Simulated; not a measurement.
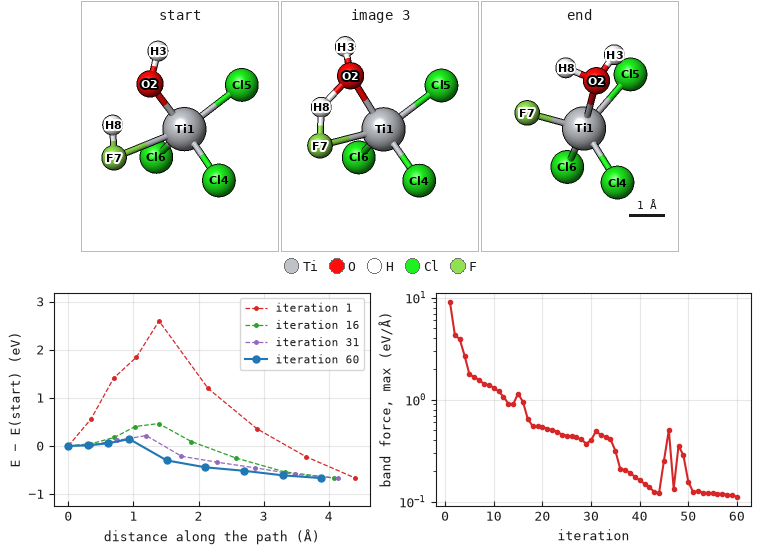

NEB run on TiH₂OCl₃F. Images are numbered from 0 (start) to 8 (end). The plot follows the band through its iterations. The picture is a ball-and-stick view, seen at a tilt.

These are results of an electronic-structure code, RKS PBE-D4/def2-SVP, not measurements. Settings: 7 movable images; climbing image; force threshold 0.03 eV/Å; iteration limit 60; optimiser FIRE; largest step 0.5 Å; starting path through a guess of the saddle point.

> Did the band converge, and can the barrier be trusted?

The result isn't final. The band hadn't converged when the run stopped after 60 iterations. The largest component of the band force went from 9 to 0.11 eV/Å. The barrier read from it is provisional, though the highest image hardly moved in the last two iterations. The step length is far from the usual. The first iteration put the highest image at 2.60 eV. Forward barrier 0.14 eV, backward barrier 0.81 eV, with image 3 at the top; the reaction energy is −0.67 eV.

Cost: 12 min on 4 threads of Arm Neoverse V1, with other jobs on the host, peak memory 0.23 GiB.
